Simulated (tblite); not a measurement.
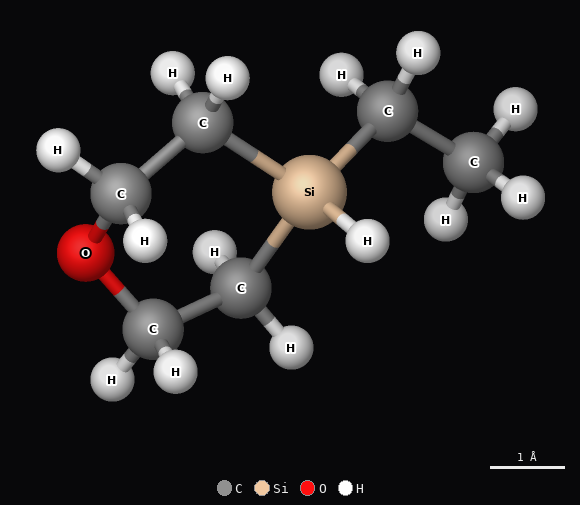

This is the input geometry for a relaxation of C6H14OSi. Style: ball-and-stick. Shown at a tilt.

Method: tblite, GFN2-xTB geometry optimisation, gas phase.

```xyz
22

C     3.0518   -0.3524   -0.6579
C     2.0372    0.6115   -0.0323
Si    0.4032   -0.1461    0.4465
C    -0.5710   -0.7527   -1.0678
C    -2.0574   -0.9208   -0.7275
O    -2.6331    0.3097   -0.2723
C    -2.2486    0.6422    1.0695
C    -0.7992    1.1430    1.1476
H     3.9795    0.1748   -0.8865
H     2.6523   -0.7735   -1.5864
H     3.2815   -1.1818    0.0139
H     2.4902    1.0361    0.8793
H     1.8610    1.4403   -0.7041
H     0.5711   -1.2512    1.4151
H    -0.4572   -0.0070   -1.8530
H    -0.1558   -1.7058   -1.4038
H    -2.5903   -1.1916   -1.6468
H    -2.2392   -1.7221   -0.0035
H    -2.9184    1.4430    1.4135
H    -2.4179   -0.2192    1.7384
H    -0.5395    1.3943    2.1786
H    -0.7107    2.0489    0.5385
```

Question: What does the optimiser find from here?

Answer: The atom that moves furthest after the best rigid fit is H15 (0.096 Å). By element the largest moves are H 0.096 Å, C 0.049 Å, O 0.041 Å, Si 0.032 Å. Near-neighbour distances that change, for instance: C2–Si3 1.864 → 1.902 Å, C5–O6 1.433 → 1.407 Å, C1–C2 1.533 → 1.523 Å, C2–H13 1.081 → 1.091 Å. Among the angles between lasting bonds that change: Si3–C4–H16 109.2° → 112.8°, C4–C5–H18 112.8° → 109.4°, Si3–C4–H15 107.6° → 110.7°. The energy falls by 2.88 kcal/mol in 44 geometry steps. Cost: 0.6 s on 1 thread of Arm Neoverse N1 (shared host).

Step by step:

```csv
step,"E − E(0), kcal/mol"
0,0.00
1,-1.13
2,-1.56
3,-1.98
4,-2.29
5,-2.50
6,-2.59
7,-2.64
8,-2.67
9,-2.69
10,-2.71
12,-2.74
14,-2.77
15,-2.78
17,-2.80
19,-2.83
21,-2.85
23,-2.86
24,-2.86
26,-2.86
28,-2.87
30,-2.87
31,-2.87
33,-2.87
35,-2.87
37,-2.87
39,-2.88
40,-2.88
42,-2.88
44,-2.88
```

Final geometry:

```xyz
22

C     3.0279   -0.3597   -0.6461
C     2.0705    0.6462   -0.0208
Si    0.3903   -0.1235    0.4281
C    -0.5594   -0.7661   -1.0920
C    -2.0396   -0.9037   -0.7320
O    -2.6193    0.2826   -0.2455
C    -2.2326    0.6325    1.0615
C    -0.8036    1.1644    1.1607
H     3.9810    0.1071   -0.8883
H     2.6082   -0.7707   -1.5606
H     3.2168   -1.1823    0.0385
H     2.5284    1.0590    0.8780
H     1.9354    1.4817   -0.7093
H     0.5758   -1.2316    1.3883
H    -0.4711   -0.0683   -1.9259
H    -0.1968   -1.7333   -1.4379
H    -2.6285   -1.1608   -1.6181
H    -2.1623   -1.7062    0.0125
H    -2.9507    1.3983    1.3708
H    -2.3459   -0.2385    1.7258
H    -0.5890    1.3903    2.2040
H    -0.7460    2.1022    0.6074
```

The end point in the same view:

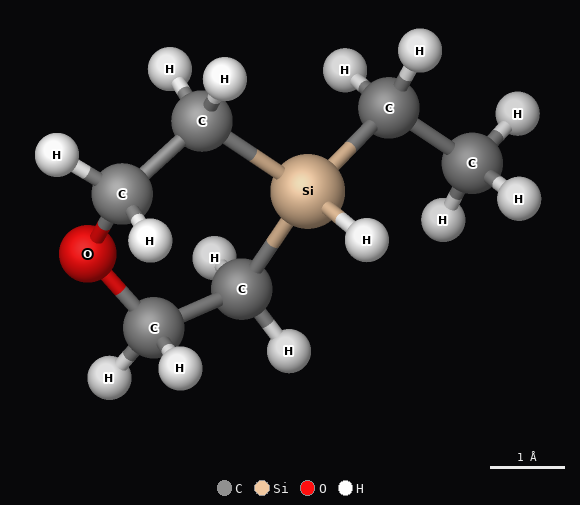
